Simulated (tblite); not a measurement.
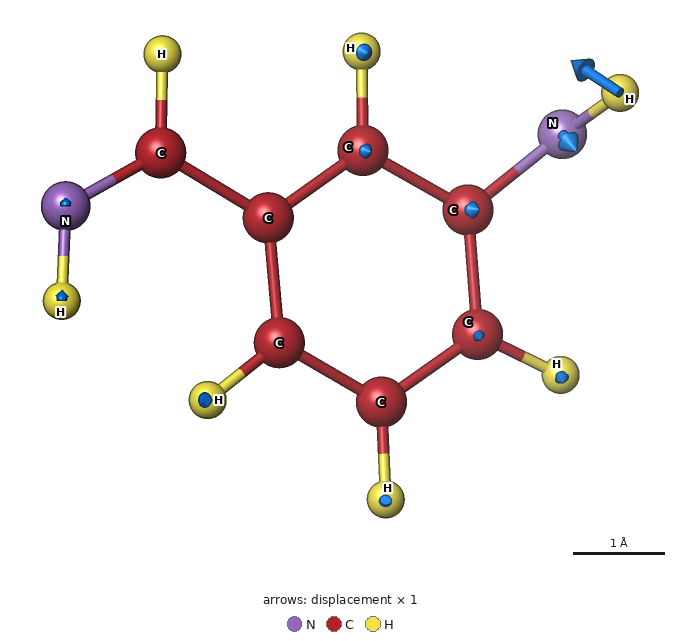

A relaxation of C$_{7}$H$_{7}$N$_{2}$ (multiplicity 2). The starting structure is drawn; blue arrows show the displacements, at their true length. The two geometries are superimposed by the best rigid fit.

Style: ball-and-stick. Shown at a tilt.

Level of theory: tblite 0.8.0, GFN2-xTB geometry optimisation, gas phase. 

**Which element moves most?**

Hydrogen: up to 0.80 Å, against 0.34 Å for nitrogen.

**Describe the change and its energy.**

An H atom moves most after the best rigid fit: 0.80 Å. Largest moves by element: H 0.80 Å, N 0.34 Å, C 0.18 Å. Some distances before and after: C–N 1.421 → 1.305 Å, C–C 1.372 → 1.432 Å, H–N 1.062 → 1.018 Å, C–N 1.299 → 1.257 Å. Bond angles that change, for instance: N–C–C 116.5° → 125.0°, C–C–N 123.8° → 129.5°, C–N–H 120.8° → 115.7°. Among other motions, torsion angles change about C–N by about 80°. The energy falls by 91.3 kJ/mol in 58 geometry steps. The run took 0.3 s on 1 thread of Arm Neoverse V2, with other jobs on the host.
